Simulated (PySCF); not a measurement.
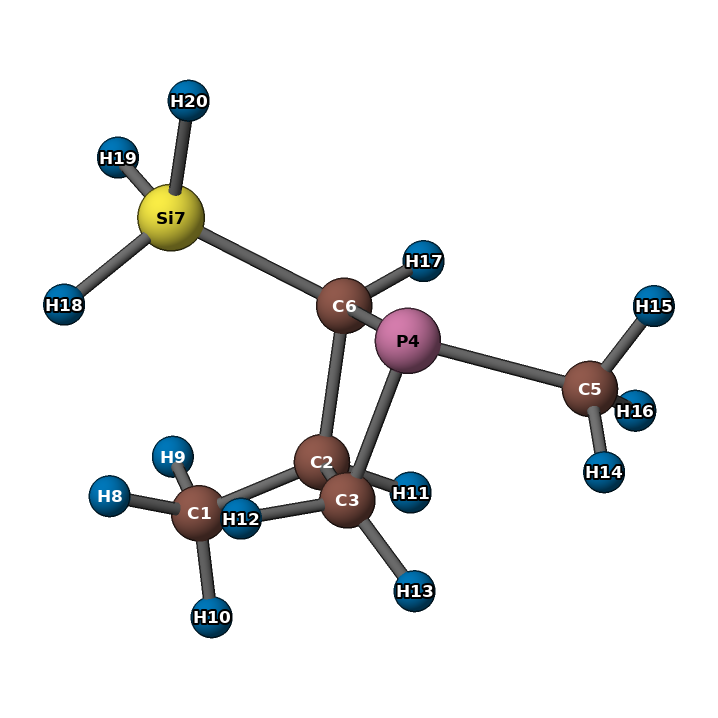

The questions are on isotropic NMR shieldings of the H atoms. Geometry: a frame of a GFN2-xTB molecular-dynamics simulation, not a minimum. Level of theory: GIAO PBE0/pcSseg-1 NMR shielding, non-relativistic, gas phase (PySCF 2.14.0).

> Which H atom is the most shielded (lowest chemical shift)?

H14 (31.12 ppm).

> Which H atom is the least shielded (highest chemical shift)?

H19 (26.81 ppm).

> How wide is the range of H shifts?

4.31 ppm.

List the isotropic NMR shieldings of the H atoms.

```json
{"atom": "H8", "σ (ppm)": "29.79"}
{"atom": "H9", "σ (ppm)": "29.80"}
{"atom": "H10", "σ (ppm)": "30.95"}
{"atom": "H11", "σ (ppm)": "28.30"}
{"atom": "H12", "σ (ppm)": "27.72"}
{"atom": "H13", "σ (ppm)": "28.50"}
{"atom": "H14", "σ (ppm)": "31.12"}
{"atom": "H15", "σ (ppm)": "30.04"}
{"atom": "H16", "σ (ppm)": "29.45"}
{"atom": "H17", "σ (ppm)": "29.79"}
{"atom": "H18", "σ (ppm)": "27.35"}
{"atom": "H19", "σ (ppm)": "26.81"}
{"atom": "H20", "σ (ppm)": "27.42"}
```

Run time: the PBE0/pcSseg-1 NMR shielding run behind this (20 atoms in its input) took 34 s of wall time on one thread of Arm Neoverse V2, with a peak memory of 0.94 GiB. The host was shared, so the time is rough.
